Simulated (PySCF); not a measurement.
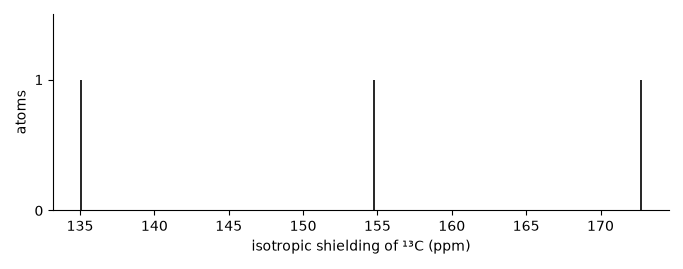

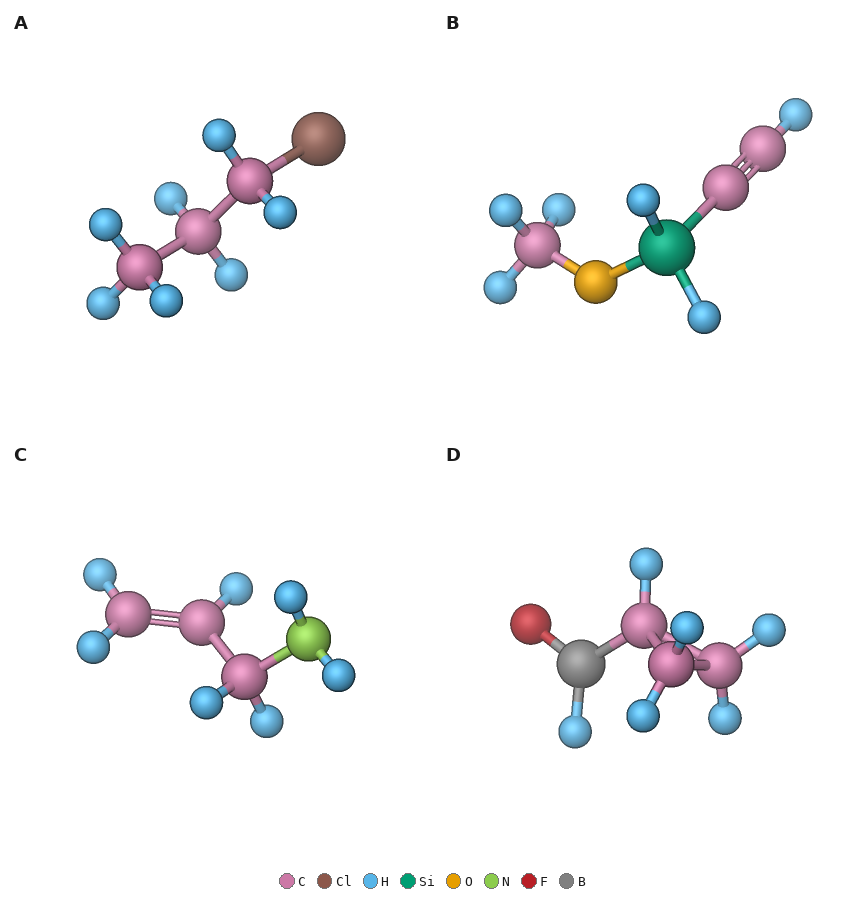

The sticks are computed shieldings of one of the molecules, for one fixed geometry (GFN2-xTB) with near-equal lines merged to their mean. Low shielding means a high chemical shift. Method: GIAO PBE0/pcSseg-1 NMR shielding, non-relativistic, gas phase (PySCF 2.14.0).

### Match the spectrum to a structure.

A, `CCCCl`. Its 3 C atoms give lines at 135.1, 154.8, 172.7 ppm.

Run times: 4 timed runs behind this (PBE0/pcSseg-1 NMR shielding; inputs of 11 atoms) needed 6.3 to 8.9 s of wall time each, on one thread (processor not recorded).
